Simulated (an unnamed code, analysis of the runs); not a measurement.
# From contact to tunnelling in a linear Ir chain, part 4 of 4

How fast does the current decay across a gap in a linear Ir chain?

unnamed code; DFT LDA, plane waves, PAW; relaxation of a chain's period (the session's first sound run).

So far, conductance of the junction (G₀): step 4 (transmission between the leads, stretch of the bond -0.2 Å …) 4.80; step 5 (stretch of the bond 0.3 Å) 4.51; step 7 (stretch of the bond 0.7 Å) 2.84; step 8 (stretch of the bond 1.2 Å) 1.29; step 9 (stretch of the bond 1.8 Å) 0.521.

### 10. Conductance and thermopower from T(E)

This step: Landauer integrals over the computed T(E), interpolated linearly between its energies (analysis of the runs above).

This step gave:

```
conductance at 300 K, interpolated from T(E) : 0.5203 G₀
thermopower at 300 K                         : -2.539 μV/K
Lorenz number over L0                        : 0.9782
spin polarisation of the transmission        : -5.296 %
```

T(E) held rigid; rough near sharp steps of T(E). Table of conductance at 300 K by shift of the leads' level:

```csv
shift of the leads' level (eV),conductance at 300 K (G₀)
-1.50,0.186
-1.25,0.256
-1.00,0.299
-0.75,0.351
-0.50,0.401
-0.25,0.462
0.00,0.520
0.25,0.524
0.50,0.546
0.75,0.552
1.00,0.571
1.25,0.592
1.50,0.640
```

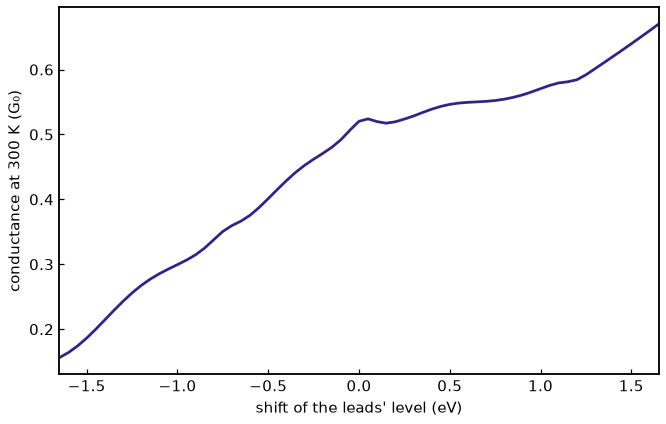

Conductance at 300 K, plotted against shift of the leads' level.

T(E) held rigid; rough near sharp steps of T(E). The thermopower at 300 K by shift of the leads' level:

```csv
shift of the leads' level (eV),thermopower at 300 K (μV/K)
-1.50,-10.1
-1.25,-6.98
-1.00,-3.38
-0.75,-4.58
-0.50,-5.05
-0.25,-2.90
0.00,-2.54
0.25,-1.21
0.50,-0.694
0.75,-0.446
1.00,-1.30
1.25,-2.13
1.50,-2.26
```

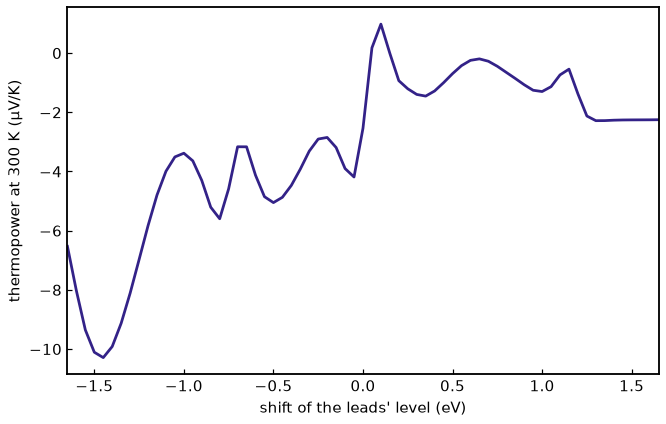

Thermopower at 300 K, plotted against shift of the leads' level.

The two levels move by half the bias each and T(E) is held rigid. The current from the zero-bias T(E) by bias:

```csv
bias (V),current from the zero-bias T(E) (μA)
0.000,0
0.100,4.02
0.200,7.97
0.300,11.9
0.400,15.7
0.500,19.5
0.600,23.3
0.700,27.1
0.800,30.9
0.900,34.6
1.000,38.3
1.100,42.0
1.200,45.6
1.300,49.1
1.400,52.7
1.500,56.2
1.600,59.7
1.700,63.1
1.800,66.5
1.900,69.9
2.000,73.3
```

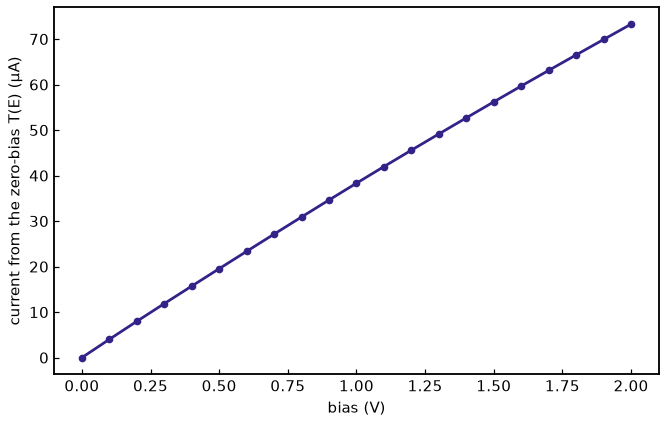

Current from the zero-bias T(E), plotted against bias.

The thermopower is -2.54 μV/K. The Lorenz ratio is 0.98, where the Wiedemann-Franz law gives 1. Moving the level by up to 0.1 eV either way gives -4.2 to 0.98 μV/K.

### 11. Transmission, stretch of the bond 2.5 Å, k-mesh 1×1×5

This step: DFT LDA, plane waves, PAW; transmission of a junction in a chain (unnamed code).

The bond is now opened by 2.5 Å, the other bonds kept.

The cell differs from the one that the last finished run ended in (c 28.722 → 29.422 Å).

File input.yaml:

```yaml
crystal:
  lattice:
    - [7.5, 0.0, 0.0]
    - [0.0, 7.5, 0.0]
    - [0.0, 0.0, 29.4220099782]
  atoms:
    - { symbol: Ir, position: [0.5, 0.5, 0.0], spin: 0.4 }
    - { symbol: Ir, position: [0.5, 0.5, 0.076252467], spin: 0.4 }
    - { symbol: Ir, position: [0.5, 0.5, 0.152504933], spin: 0.4 }
    - { symbol: Ir, position: [0.5, 0.5, 0.2287574], spin: 0.4 }
    - { symbol: Ir, position: [0.5, 0.5, 0.305009866], spin: 0.4 }
    - { symbol: Ir, position: [0.5, 0.5, 0.381262333], spin: 0.4 }
    - { symbol: Ir, position: [0.5, 0.5, 0.542485201], spin: 0.4 }
    - { symbol: Ir, position: [0.5, 0.5, 0.618737667], spin: 0.4 }
    - { symbol: Ir, position: [0.5, 0.5, 0.694990134], spin: 0.4 }
    - { symbol: Ir, position: [0.5, 0.5, 0.7712426], spin: 0.4 }
    - { symbol: Ir, position: [0.5, 0.5, 0.847495067], spin: 0.4 }
    - { symbol: Ir, position: [0.5, 0.5, 0.923747533], spin: 0.4 }
magnetization:
  spin_polarized: true
kpoints:
  mp_grid: { grid: [1, 1, 5] }
scf:
  occupations: { method: fermi_dirac, width: 0.05 }
hamiltonian:
  xc: lda
output:
  transmission:
    e_range: [-2, 2]
    de: 0.035
    kmesh: [1, 1]
    reduced_basis: true
    leads: [[11, 0]]
  dos: { projected: true, e_range: [-4, 3] }
  write_potential: true
  write_density: true
  volumetric_format: npy
```

Started as:

```console
$ dft run input.yaml --threads 4 --pin off --max-ram 8192MiB --backend cpu --events-out ev --progress --plain --runs-dir out
```

Numbers of over 12 decimals in the logs are rounded to 6 here.

The log of the run:

```text
[...]
Crystal: 12 atoms, lattice volume = 1654.988 Å³
Basis set: ecut = 420 eV, 32451 PW (Γ)
Bands: 126, of which v1, the nominal top of the filled ones, is band 102 counted from 1 (101 counted from 0)
Symmetry: 16 space group operations
[...]
k-points: 3 of 5
[...]
Starting moments: Σ|m| = 4.8 μB on 12 of 12 sites
[...]
filled         : 0.1 meV under the level at which it is neutral
    channels       : 4.000000e0 up, 6.000000e0 down
[...]
junction   : crystal 0 to crystal 0, -0.42 to 26.75 Å
    transmission   : 1.431087e-1 up, 1.512758e-1 down
[...]
conductance    : 2.0239e13 S/m² at 300 K (2.0341e13 on every other energy)
[...]
resistance     : 4.7916e-2 Ω µm² beyond half of each lead's own
[key lines of the parts left out:]
SCF converged after 22 iterations
Magnetization: 8.0048 μB (106.0024 up, 97.9976 down)
Free energy (F): -139902.809624 eV
Fermi energy:    -2.706250 eV
```

The job ended after 1.7 min (4 threads of Arm Neoverse V2, shared host; peak memory 3.7 GiB; 6.2 min of CPU time).

The conductance is 0.147 G₀, with 4 spin-up and 6 spin-down channels open in the lead. The conductance is 0.28 times that of the last run that gave one. The lead's Hamiltonian steps by 91.4 meV, which the program calls too much for a lead.

### 12. Transmission between the leads, stretch of the bond 3.3 Å, k-mesh 1×1×4

The bond is now opened by 3.3 Å, the other bonds kept.

The cell differs from the one that the last finished run ended in (c 29.422 → 30.222 Å).

input.yaml, the sections that differ from step 11:

```yaml
crystal:
  lattice:
    - [7.5, 0.0, 0.0]
    - [0.0, 7.5, 0.0]
    - [0.0, 0.0, 30.2220099782]
  atoms:
    - { symbol: Ir, position: [0.5, 0.5, 0.0], spin: 0.4 }
    - { symbol: Ir, position: [0.5, 0.5, 0.074234005], spin: 0.4 }
    - { symbol: Ir, position: [0.5, 0.5, 0.148468009], spin: 0.4 }
    - { symbol: Ir, position: [0.5, 0.5, 0.222702014], spin: 0.4 }
    - { symbol: Ir, position: [0.5, 0.5, 0.296936019], spin: 0.4 }
    - { symbol: Ir, position: [0.5, 0.5, 0.371170024], spin: 0.4 }
    - { symbol: Ir, position: [0.5, 0.5, 0.554595972], spin: 0.4 }
    - { symbol: Ir, position: [0.5, 0.5, 0.628829976], spin: 0.4 }
    - { symbol: Ir, position: [0.5, 0.5, 0.703063981], spin: 0.4 }
    - { symbol: Ir, position: [0.5, 0.5, 0.777297986], spin: 0.4 }
    - { symbol: Ir, position: [0.5, 0.5, 0.851531991], spin: 0.4 }
    - { symbol: Ir, position: [0.5, 0.5, 0.925765995], spin: 0.4 }
kpoints:
  mp_grid: { grid: [1, 1, 4] }
# magnetization, scf, hamiltonian, output: as in step 11
```

The log of the run:

```text
[...]
Crystal: 12 atoms, lattice volume = 1699.988 Å³
Basis set: ecut = 420 eV, 33261 PW (Γ)
Bands: 126, of which v1, the nominal top of the filled ones, is band 102 counted from 1 (101 counted from 0)
Symmetry: 16 space group operations
[...]
k-points: 3 of 4
[...]
Starting moments: Σ|m| = 4.8 μB on 12 of 12 sites
[...]
filled         : 1.1 meV under the level at which it is neutral
    channels       : 4.000000e0 up, 6.000000e0 down
[...]
junction   : crystal 0 to crystal 0, -0.42 to 27.55 Å
    transmission   : 2.471776e-2 up, 2.606456e-2 down
[...]
conductance    : 3.5036e12 S/m² at 300 K (3.5224e12 on every other energy)
[...]
resistance     : 2.8393e-1 Ω µm² beyond half of each lead's own
[key lines of the parts left out:]
SCF converged after 21 iterations
Magnetization: 7.9514 μB (105.9757 up, 98.0243 down)
Free energy (F): -139902.772761 eV
Fermi energy:    -2.756869 eV
```

Elapsed: 1.7 min, on 4 threads; peak memory 3.8 GiB; 6.3 min of CPU time.

Transmission against energy, zero at the Fermi level:

```csv
energy (eV),spin up,spin down
-2.0000,0.00428,0.00195
-1.7550,0.00345,0.00246
-1.5100,0.00495,0.00365
-1.2650,0.00807,0.00589
-0.9850,0.0107,0.00788
-0.7400,0.0135,0.0100
-0.4950,0.0182,0.0142
-0.2500,0.0228,0.0200
-0.0050,0.0247,0.0261
0.2400,0.0271,0.0314
0.4850,0.0307,0.0357
0.7650,0.0345,0.0375
1.0100,0.0407,0.0419
1.2550,0.0502,0.0451
1.5000,0.0628,0.0594
1.7450,0.0799,0.0790
```

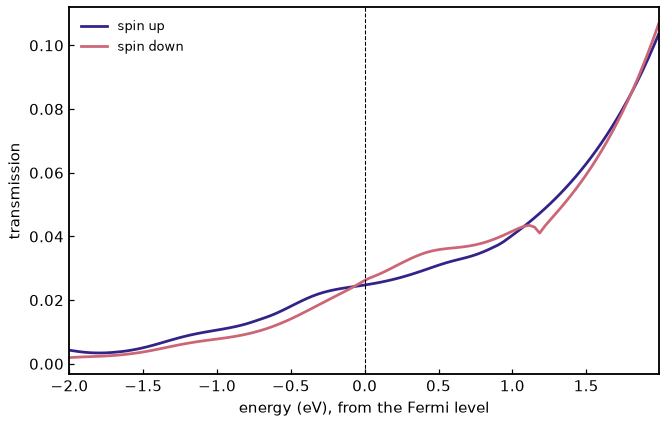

Transmission against energy.

The conductance is 0.0254 G₀, with 4 spin-up and 6 spin-down channels open in the lead. The conductance is 0.17 times that of the last run that gave one. The lead's Hamiltonian steps by 91.3 meV, which the program calls too much for a lead. The largest term of the program's error estimate is 6 %.

### 13. The open system, stretch of the bond 4.2 Å, k-mesh 1×1×4

The bond is now opened by 4.2 Å, the other bonds kept.

The cell differs from the one that the last finished run ended in (c 30.222 → 31.122 Å).

input.yaml, the sections that differ from step 12:

```yaml
crystal:
  lattice:
    - [7.5, 0.0, 0.0]
    - [0.0, 7.5, 0.0]
    - [0.0, 0.0, 31.1220099782]
  atoms:
    - { symbol: Ir, position: [0.5, 0.5, 0.0], spin: 0.4 }
    - { symbol: Ir, position: [0.5, 0.5, 0.072087273], spin: 0.4 }
    - { symbol: Ir, position: [0.5, 0.5, 0.144174546], spin: 0.4 }
    - { symbol: Ir, position: [0.5, 0.5, 0.216261819], spin: 0.4 }
    - { symbol: Ir, position: [0.5, 0.5, 0.288349092], spin: 0.4 }
    - { symbol: Ir, position: [0.5, 0.5, 0.360436365], spin: 0.4 }
    - { symbol: Ir, position: [0.5, 0.5, 0.567476362], spin: 0.4 }
    - { symbol: Ir, position: [0.5, 0.5, 0.639563635], spin: 0.4 }
    - { symbol: Ir, position: [0.5, 0.5, 0.711650908], spin: 0.4 }
    - { symbol: Ir, position: [0.5, 0.5, 0.783738181], spin: 0.4 }
    - { symbol: Ir, position: [0.5, 0.5, 0.855825454], spin: 0.4 }
    - { symbol: Ir, position: [0.5, 0.5, 0.927912727], spin: 0.4 }
# magnetization, kpoints, scf, hamiltonian, output: as in step 12
```

The log of the run:

```text
[...]
Crystal: 12 atoms, lattice volume = 1750.613 Å³
Basis set: ecut = 420 eV, 34249 PW (Γ)
Bands: 126, of which v1, the nominal top of the filled ones, is band 102 counted from 1 (101 counted from 0)
Symmetry: 16 space group operations
[...]
k-points: 3 of 4
[...]
Starting moments: Σ|m| = 4.8 μB on 12 of 12 sites
[...]
filled         : 1.4 meV under the level at which it is neutral
    channels       : 4.000000e0 up, 6.000000e0 down
[...]
junction   : crystal 0 to crystal 0, -0.42 to 28.45 Å
    transmission   : 2.957830e-3 up, 3.146000e-3 down
[...]
conductance    : 4.2209e11 S/m² at 300 K (4.2444e11 on every other energy)
[...]
resistance     : 2.3677e0 Ω µm² beyond half of each lead's own
[key lines of the parts left out:]
SCF converged after 20 iterations
Magnetization: 7.9432 μB (105.9716 up, 98.0284 down)
Free energy (F): -139902.768192 eV
Fermi energy:    -2.819295 eV
```

The job ended after 1.7 min (4 threads; peak memory 3.9 GiB; 6.2 min of CPU time).

The conductance is 0.00306 G₀, with 4 spin-up and 6 spin-down channels open in the lead. The conductance is 0.12 times that of the last run that gave one. The lead's Hamiltonian steps by 91.4 meV, which the program calls too much for a lead. The largest term of the program's error estimate is 8 %.

### 14. The series together

Times are for 4 threads of Arm Neoverse V2, shared host. Results by setting:

```csv
no.,stretch of the bond (Å),conductance at 300 K (G₀),time,memory (GiB)
1,-0.2,4.801,80 s,3.4
2,0.3,4.508,86 s,3.5
3,0.7,2.844,91 s,3.5
4,1.2,1.289,84 s,3.6
5,1.8,0.5208,92 s,3.6
6,2.5,0.1469,1.7 min,3.7
7,3.3,0.02544,1.7 min,3.8
8,4.2,0.003064,1.7 min,3.9
```

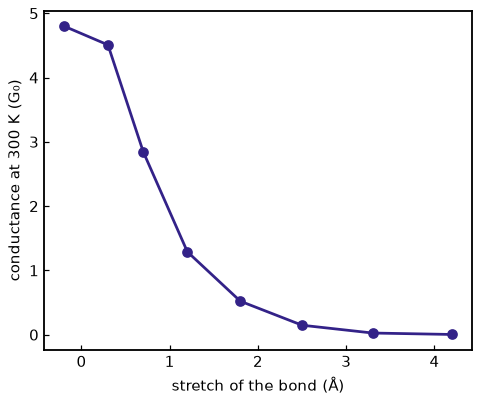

The series as plots.

The runs together, line spin up. Table of transmission, spin up by energy, zero at the Fermi level:

```csv
energy (eV),-0.2,0.3,1.2,1.8,3.3,4.2
-2.000,3.45,2.81,0.677,0.208,0.00428,3.5e-4
-1.510,4.60,3.62,0.678,0.209,0.00495,4.3e-4
-0.985,5.55,4.55,0.986,0.349,0.0107,0.00105
-0.740,5.77,5.30,1.32,0.422,0.0135,0.00138
-0.635,5.79,5.40,1.12,0.418,0.0152,0.00161
-0.495,5.65,4.94,1.09,0.448,0.0182,0.00200
-0.215,5.81,4.10,1.09,0.495,0.0232,0.00269
-0.005,3.77,3.45,1.07,0.498,0.0247,0.00296
0.485,3.67,3.31,1.06,0.523,0.0307,0.00404
1.010,2.84,2.66,1.08,0.570,0.0407,0.00590
1.500,2.81,2.61,1.10,0.644,0.0628,0.0105
```

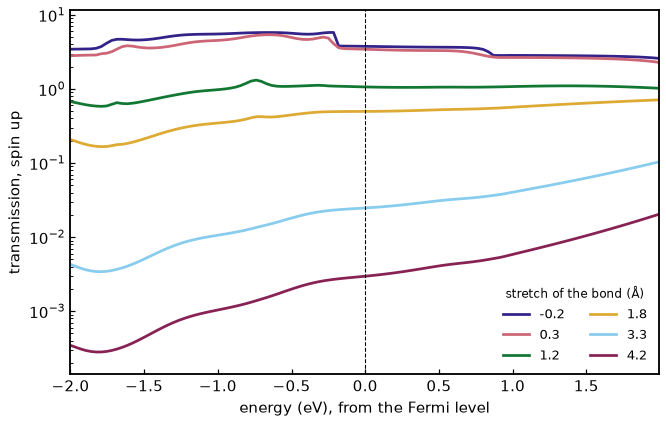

Transmission, spin up, plotted against energy.

### 15. Fit

This step: exponential fit of the tunnelling conductance (analysis of the runs above).

A straight line through the logarithm tests for exponential decay.

Table of conductance of the junction by stretch of one bond:

```csv
stretch of one bond (Å),conductance of the junction (G₀)
1.800,0.521
2.500,0.147
3.300,0.0254
4.200,0.00306
```

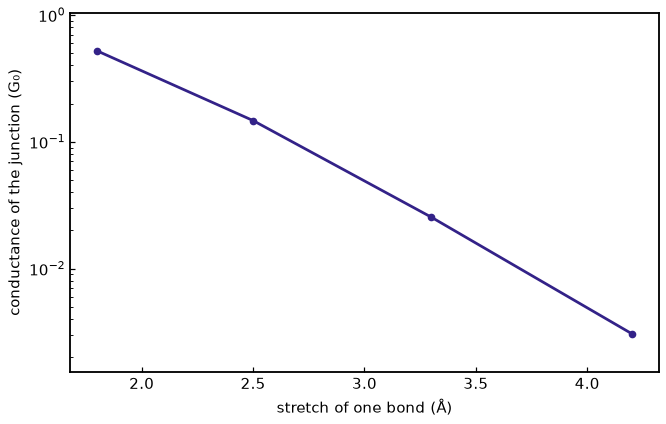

Conductance of the junction, plotted against stretch of one bond.

Least-squares line through the logarithm of the conductance of the junction (ln values against stretch of one bond). The fit:

```csv
slope,intercept,r.m.s. residual,points
-2.152,3.34,0.1063,4
```

By hand, from the two widest gaps: β = ln(0.0254 / 0.00306) / 0.9 Å = 2.35 per Å. With G ∝ exp(−2κd), κ = 1.176 Å⁻¹, and a flat barrier of ħ²κ²/2m = 3.81 eV·Å² × κ² = 5.27 eV would give it.

### 16. A repeat with changed settings

This step: DFT LDA, plane waves, PAW; transmission of a junction in a chain; changed: output.transmission.e_range = [-80, 80], output.transmission.de = 5, scf.max_iter = 75 (unnamed code).

The input of the transmission run (1.2 Å) is made doubtful on purpose.

File input.yaml:

```yaml
crystal:
  lattice:
    - [7.5, 0.0, 0.0]
    - [0.0, 7.5, 0.0]
    - [0.0, 0.0, 28.1220099782]
  atoms:
    - { symbol: Ir, position: [0.5, 0.5, 0.0], spin: 0.4 }
    - { symbol: Ir, position: [0.5, 0.5, 0.0797774], spin: 0.4 }
    - { symbol: Ir, position: [0.5, 0.5, 0.159554799], spin: 0.4 }
    - { symbol: Ir, position: [0.5, 0.5, 0.239332199], spin: 0.4 }
    - { symbol: Ir, position: [0.5, 0.5, 0.319109599], spin: 0.4 }
    - { symbol: Ir, position: [0.5, 0.5, 0.398886999], spin: 0.4 }
    - { symbol: Ir, position: [0.5, 0.5, 0.521335602], spin: 0.4 }
    - { symbol: Ir, position: [0.5, 0.5, 0.601113001], spin: 0.4 }
    - { symbol: Ir, position: [0.5, 0.5, 0.680890401], spin: 0.4 }
    - { symbol: Ir, position: [0.5, 0.5, 0.760667801], spin: 0.4 }
    - { symbol: Ir, position: [0.5, 0.5, 0.840445201], spin: 0.4 }
    - { symbol: Ir, position: [0.5, 0.5, 0.9202226], spin: 0.4 }
magnetization:
  spin_polarized: true
kpoints:
  mp_grid: { grid: [1, 1, 5] }
scf:
  occupations: { method: fermi_dirac, width: 0.05 }
  max_iter: 75
hamiltonian:
  xc: lda
output:
  transmission:
    e_range: [-80, 80]
    de: 5
    kmesh: [1, 1]
    reduced_basis: true
    leads: [[11, 0]]
  dos: { projected: true, e_range: [-4, 3] }
  write_potential: true
  write_density: true
  volumetric_format: npy
```

The log of the run:

```text
Error: inconsistent input (output.transmission.e_range, basis.ecutwfc): energies over 52 eV from the Fermi level are not served at this cutoff: ask for nearer ones, or raise it
```

Run time: 0.12 s. Hardware: 4 threads; peak memory 0.077 GiB.

The program refused the input before any cycle.

The program's message: “Error: inconsistent input (output.transmission.e_range, basis.ecutwfc): energies over 52 eV from the Fermi level are not served at this cutoff: ask for nearer ones, or raise it”

The change that led to it: output.transmission.e_range = [-80, 80] and output.transmission.de = 5.

### 17. Outcome

```
conductance, bond stretched by -0.2 Å      : 4.80 G₀
conductance, bond stretched by 0.3 Å       : 4.51 G₀
conductance, bond stretched by 0.7 Å       : 2.84 G₀
conductance, bond stretched by 1.2 Å       : 1.29 G₀
conductance, bond stretched by 1.8 Å       : 0.521 G₀
conductance, bond stretched by 2.5 Å       : 0.147 G₀
conductance, bond stretched by 3.3 Å       : 0.0254 G₀
conductance, bond stretched by 4.2 Å       : 0.00306 G₀
mean slope of −ln G over the 4 widest gaps : 2.15 per Å, one decade in 1.07 Å
```

**Reading.** The conductance falls from 4.80 G₀ to 0.00306 G₀ as the bond goes from -0.2 to 4.2 Å of stretch. The fit over the 4 widest gaps begins near contact or bends, so its slope of 2.15 per Å is a mean and no vacuum decay constant. The other bonds were kept at the relaxed length, so the jump to contact of a real chain is absent. Transport is coherent and elastic here: the atoms are frozen, so scattering by vibrations plays no part. Spin-orbit coupling is left out, which matters for the bands of heavy atoms. No search over magnetic orders was made; another may lie lower. In 8 runs the program finds the step of the lead's Hamiltonian too large, so longer leads may change the transmission. One term of the program's error estimate for a conductance, of a junction or of the perfect wire, reaches 10 % in this session. For the perfect chain only parallel moments were started; its antiparallel and spiral orders were not tested. The lead's cell of one atom keeps the chain straight and evenly spaced; a zigzag or dimerised form may lie lower.

[Logs are printed without paths, hosts, clocks, repeated set-up lines and the standing remarks that a program may print on its own settings, such as how far it seeks lower states.]

[Hosts, paths, dates, database ids (printed as entryN), source tags and the programs' standing remarks are cut or masked in the printed files.]
